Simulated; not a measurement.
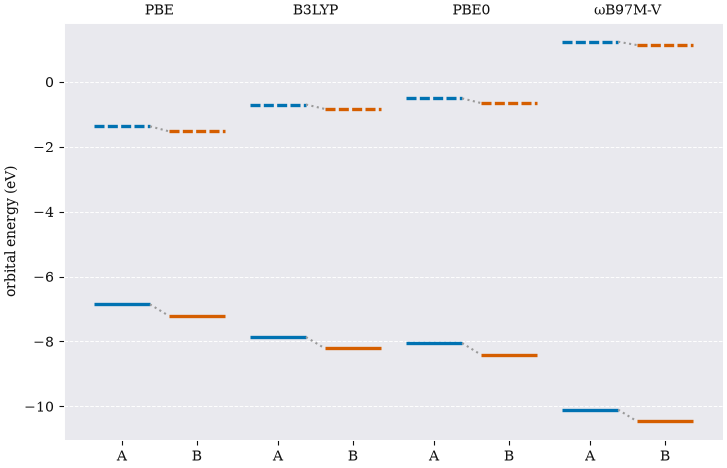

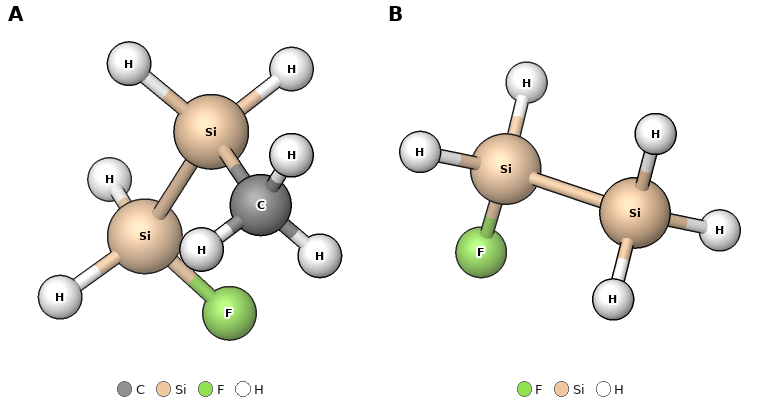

One change: A, CH₇FSi₂ (SMILES C[SiH2][SiH2]F), becomes B, Si₂H₅F (SMILES F[SiH2][SiH3]). CH₃ on Si is replaced by H. HOMO (solid) and LUMO (dashed) computed in def2-TZVPP at PBE0-D4/def2-TZVP geometries, both minima by their frequencies, gas phase. Empty levels above zero depend strongly on the basis.

**What does the change do to HOMO and LUMO?**

PBE: the HOMO falls by 0.35 eV, the LUMO falls by 0.15 eV, and the separation goes from 5.49 to 5.68 eV. B3LYP: the HOMO falls by 0.35 eV, the LUMO falls by 0.14 eV, and the separation goes from 7.16 to 7.38 eV. PBE0: the HOMO falls by 0.36 eV, the LUMO falls by 0.14 eV, and the separation goes from 7.54 to 7.75 eV. ωB97M-V: the HOMO falls by 0.36 eV, the LUMO falls by 0.10 eV, and the separation goes from 11.34 to 11.59 eV.

**Do the functionals agree on the effect?**

They agree on the direction for both levels; the HOMO shift lies between −0.36 and −0.35 eV and the LUMO shift between −0.15 and −0.10 eV, while the separations themselves differ by up to 5.9 eV between functionals.

Caveats: one conformer of each flexible molecule.
